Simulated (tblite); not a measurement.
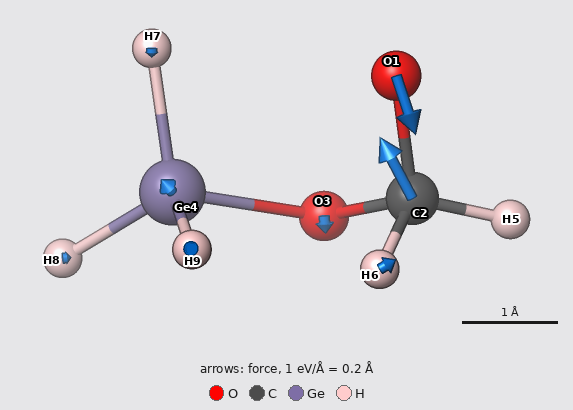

Starting geometry of CH5GeO2 (multiplicity 2) with the computed forces as blue arrows. Style: ball-and-stick. Shown face on.

The calculation used GFN2-xTB geometry optimisation, gas phase (tblite). 

What follows when this structure is relaxed?

Answer. It isn't relaxed: the largest force vector, on C2, is 3.74 eV/Å. The final displacements have little in common with the starting forces (cosine between the two patterns 0.26). Over 59 geometry steps the energy falls by 95.8 kJ/mol. H6 moves most after the best rigid fit: 0.94 Å. Largest moves by element: H 0.94 Å, O 0.67 Å, Ge 0.16 Å, C 0.10 Å. Near-neighbour distances that change, for instance: O1–Ge4 2.744 → 2.579 Å, O1–C2 1.393 → 1.289 Å, Ge4–H9 1.580 → 1.493 Å, Ge4–H7 1.535 → 1.493 Å. Among the angles between lasting bonds that change: O3–Ge4–H8 113.1° → 97.8°, H5–C2–H6 109.5° → 100.1°, O1–C2–O3 107.5° → 115.5°. Among other motions, groups turn about C2–O3 by about 65°, O3–Ge4 by about 20°. The run took 0.11 s on 1 thread of AMD EPYC 9R45 96-Core Processor (shared host).
